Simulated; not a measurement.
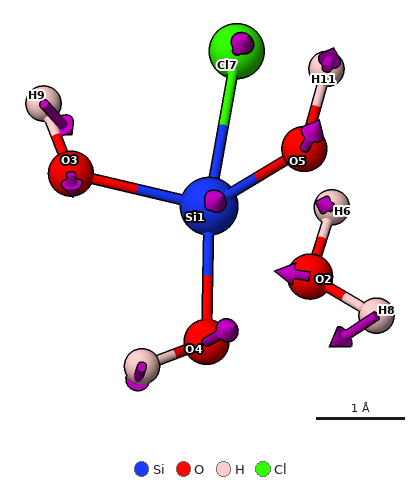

A constrained relaxation of SiH$_{5}$O$_{4}$Cl. The starting structure is drawn; purple arrows show the displacements, 3 times their true length. The two geometries are superimposed by the best rigid fit.

Style: ball-and-stick. Shown at a tilt.

The reaction that was planned forms Si1–Cl7, O2–H6 and breaks Si1–O2, H6–Cl7 (atoms numbered from 1 in input order).

The calculation used an electronic-structure code, RKS PBE0-D4/def2-SVP.

The input:
```yaml
crystal:
  periodic: [false, false, false]
  atoms:
    - {symbol: Si, position_ang: [-0.093700, -0.123600, -0.351600]}
    - {symbol: O, position_ang: [-0.179500, -0.116500, 1.690200]}
    - {symbol: O, position_ang: [0.566100, -1.167200, -1.406600]}
    - {symbol: O, position_ang: [-1.578600, -0.764600, -0.172800]}
    - {symbol: O, position_ang: [-0.430900, 1.412400, -0.744300]}
    - {symbol: H, position_ang: [0.667900, 0.306900, 1.925300]}
    - {symbol: Cl, position_ang: [2.107400, 0.487400, 0.364800]}
    - {symbol: H, position_ang: [-0.943400, 0.391400, 1.980800]}
    - {symbol: H, position_ang: [1.510700, -1.152600, -1.556500]}
    - {symbol: H, position_ang: [-1.911200, -1.310300, -0.879200]}
    - {symbol: H, position_ang: [0.285000, 2.036800, -0.850100]}
basis:
  gaussian: {orbitals: def2-SVP}
hamiltonian: {xc: pbe0, dispersion: d4}
relax: {f_tol: 0.04, max_steps: 150, escape_saddle: false, constraints: [{distance: [0, 6]}, {distance: [1, 5]}, {distance: [0, 1]}, {distance: [5, 6]}]}
```

Command:
```bash
dft run in.yaml --threads 8 --pin off --events-out ev --progress --plain --max-ram 19148MiB
```

**What did the optimiser do to the structure, and how much energy did it gain?**

After 8 geometry steps the energy has fallen by 11.6 kJ/mol. The largest force component left free by the constraints goes from 0.92 to 0.037 eV/Å. The atom that moves furthest after the best rigid fit is O4 (0.30 Å). Largest moves by element: O 0.30 Å, H 0.28 Å, Cl 0.16 Å, Si 0.14 Å. Near-neighbour distances that change, for instance: Si1–O4 1.627 → 1.662 Å, Si1–O3 1.624 → 1.647 Å, Si1–O5 1.621 → 1.643 Å, O4–H10 0.953 → 0.962 Å. Bond angles that change, for instance: Si1–O5–H11 119.3° → 111.1°, Si1–O3–H9 119.6° → 111.7°, O3–Si1–O5 122.4° → 129.7°. Among other motions, groups turn about Si1–O4 by about 35°. The run took 11 s on 8 threads of Arm Neoverse V2 (shared host).
